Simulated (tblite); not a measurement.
## C$_{4}$H$_{11}$PSSi$_{2}$: frequency calculation

System: C$_{4}$H$_{11}$PSSi$_{2}$.
Method: GFN2-xTB harmonic vibrations, gas phase (tblite 0.8.0).

It belongs to a series of runs on one base structure; here: H on Si replaced by SSiH3.

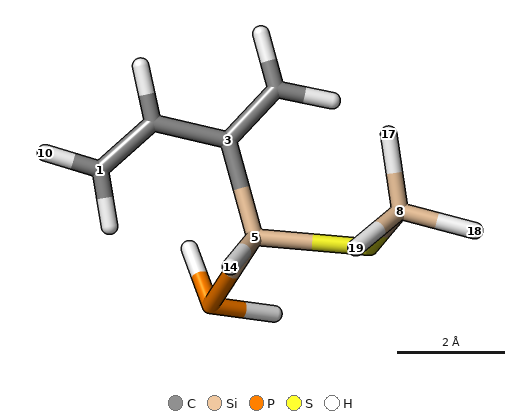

Figure 1. The structure as given in the input (stick view, seen at a tilt; atoms are numbered from 1 in the order of the input).

Input:
```
{"job": {"kind": "ir", "xc": "GFN2-xTB", "basis": "xTB"}, "charge": 0, "multiplicity": 1}
C     -2.423168    -1.370204    -0.736430
C     -2.155794    -0.514662     0.241103
C     -0.912946     0.225447     0.391320
C     -0.810530     1.185213     1.314109
Si     0.513925    -0.174283    -0.791494
P      0.017114     0.252344    -2.938757
S      2.282345     0.949283    -0.245196
Si     3.002157    -0.044249     1.511741
H     -1.715132    -1.590266    -1.520016
H     -3.371315    -1.876673    -0.796102
H     -2.907474    -0.316931     0.997111
H     -1.628031     1.430961     1.975050
H      0.087773     1.767359     1.432744
H      0.887383    -1.590292    -0.686569
H      0.796851     1.388154    -3.047145
H     -1.126173     0.979378    -2.658225
H      2.080979     0.224743     2.608858
H      4.308605     0.556075     1.709978
H      3.063629    -1.472144     1.230459
```

The first line tells a small driver script what to run in tblite; the rest is the geometry in Å.

Hardware: 1 CPU thread, shared host.

Run as:
```bash
OMP_NUM_THREADS=1 python <driver script> task.json out
```

Output:
```
mode    cm-1     km/mol
  1      33.2      1.86
  2      40.8      1.27
  3      61.3      1.75
  4      77.7      5.61
  5      84.2      1.22
  6      95.5      3.21
  7     126.6      6.41
  8     138.3      0.73
  9     151.4      4.98
 10     204.4      1.85
 11     340.0      5.05
 12     355.6     15.57
 13     418.3     17.20
 14     496.3     11.63
 15     505.5     45.55
 16     513.8    120.63
 17     538.1     51.59
 18     556.4     15.77
 19     565.8    102.30
 20     626.2     86.64
 21     638.3     37.58
 22     654.9    120.67
 23     710.0    223.78
 24     727.1     46.28
 25     747.0     84.86
 26     751.6     84.01
 27     767.0    312.77
 28     784.9    296.50
 29     890.5     18.13
 30     908.8     21.38
 31     925.2      9.30
 32    1007.9     14.76
 33    1015.9      1.31
 34    1127.6      7.12
 35    1236.3      3.62
 36    1287.1      1.84
 37    1400.2      6.69
 38    1418.7      0.92
 39    1626.3      1.27
 40    1673.8      6.72
 41    2195.8    140.99
 42    2305.0    249.48
 43    2312.9     93.27
 44    2319.6    204.38
 45    2370.6    188.75
 46    2395.1    100.09
 47    3031.3     35.74
 48    3075.4     26.70
 49    3086.6     49.24
 50    3116.0     26.47
 51    3125.7     56.72
```

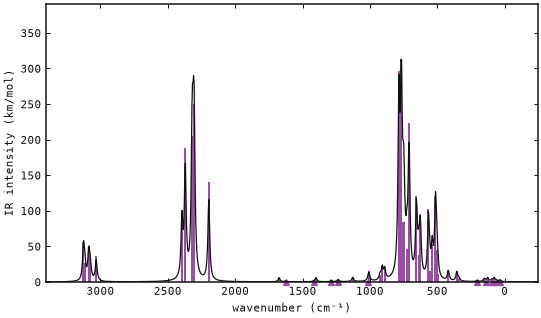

Figure 2. Harmonic infrared spectrum, unscaled: sticks (degenerate modes added up, dark ones marked on the axis) with a Lorentzian envelope of 16 cm⁻¹ full width, scaled to the tallest stick. 51 modes from 33 to 3126 cm⁻¹, none imaginary. The strongest line is at 767 cm⁻¹ (313 km/mol).

Summary:

- outcome: converged
- total energy: −636.2346 eV
- zero-point energy: 79.4310 kcal/mol
- wall time: 2 s
- peak memory: 0.18 GiB

Hardware used: one thread of Arm Neoverse N1. The machine was shared with other jobs.
